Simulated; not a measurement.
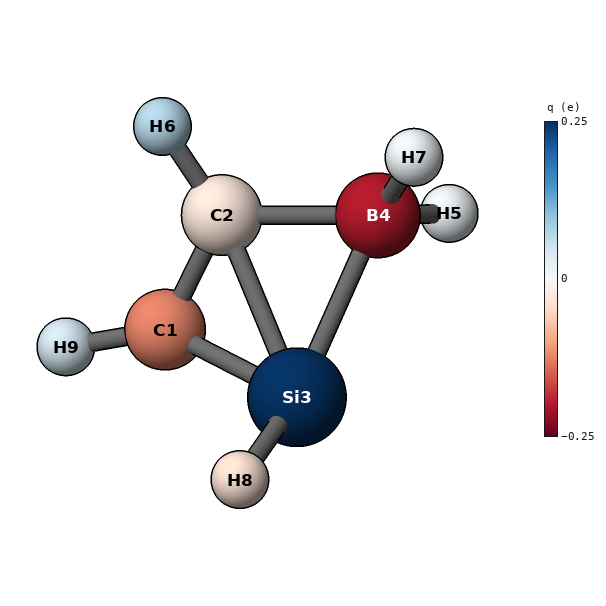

Atoms are coloured by their Mulliken charges. The computed structure is the end point of a PBE-D4/def2-SVP optimisation. No frequency run is at hand to confirm it as a minimum. Level of theory: RKS PBE-D4/def2-SVP.

### Which atom carries the highest charge (most positive or least negative)?

Si3 (0.24 e).

### And the lowest?

B4 (−0.20 e).

Give the Mulliken charges atom by atom.

```csv
atom,value (e)
C1,−0.12
C2,−0.03
Si3,0.24
B4,−0.20
H5,0.01
H6,0.07
H7,0.01
H8,−0.04
H9,0.04
```

Mulliken values depend strongly on the basis set and can even reverse the polarity of a bond.

Cost: the run behind this (9 atoms in its input) took 51 s of wall time on 2 threads of Arm Neoverse V2. The host was shared, so the time is rough. The program was a development build.
